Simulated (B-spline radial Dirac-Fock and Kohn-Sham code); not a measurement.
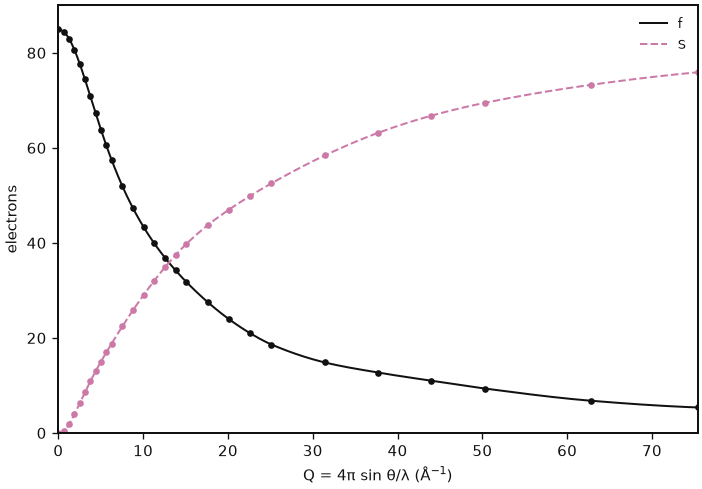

The X-ray form factor f and the incoherent scattering function S against Q. The calculation used the spherical Dirac–Fock density (average of configuration), S by Waller and Hartree (a radial B-spline solver).

### The nuclear charge is 95. What is the species?

Am¹⁰⁺: f(0) = 85 electrons, so the charge is 95 − 85 = +10.
